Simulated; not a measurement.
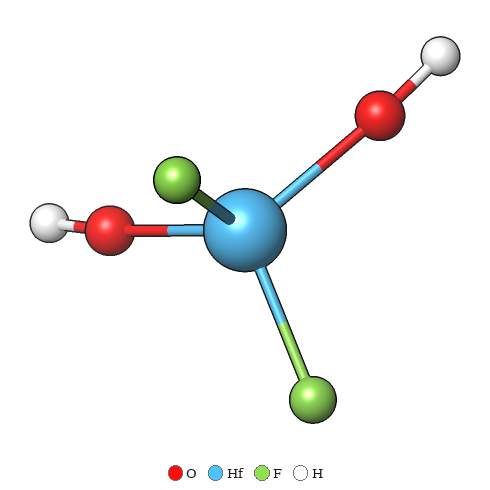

(Drawn from a calculation with the program.)

The picture shows a molecular structure as a ball-and-stick model.

The species is neutral and a spin singlet.

Identify the structure.

Formula F₂H₂HfO₂. SMILES: `[OH][Hf]([OH])([F])[F]`. This geometry has C2v symmetry. Coordination: 2 O linear; 1 Hf tetrahedral.

Timing: the PBE0-D4/def2-TZVP relaxation behind this (7 atoms in its input) took 31 s of wall time on 4 threads of Arm Neoverse V1. The host was shared, and the program was a development build.
